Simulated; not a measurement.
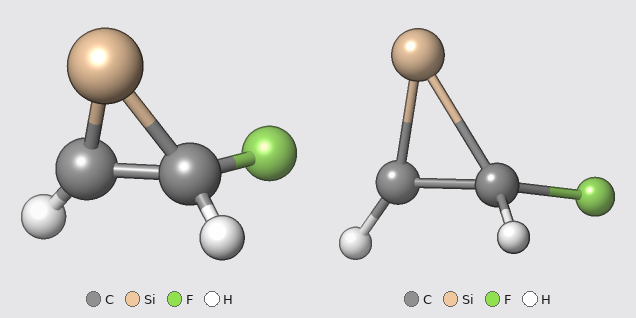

The same structure drawn twice, from different directions.

Charge −1, singlet. The computed structure is the end point of a PBE0-D4/def2-TZVPD optimisation. No frequency run is at hand to confirm it as a minimum.

### Which formula does it have?

C2H2FSi(-), 6 atoms: 2 carbon, 2 hydrogen, 1 fluorine and 1 silicon.

### Which point group does it belong to?

C1.

The PBE0-D4/def2-TZVPD run behind this (6 atoms in its input) took 33 s (wall time) on 2 threads of Intel Xeon Platinum 8259CL. The host was shared with other jobs. The program was a development build.
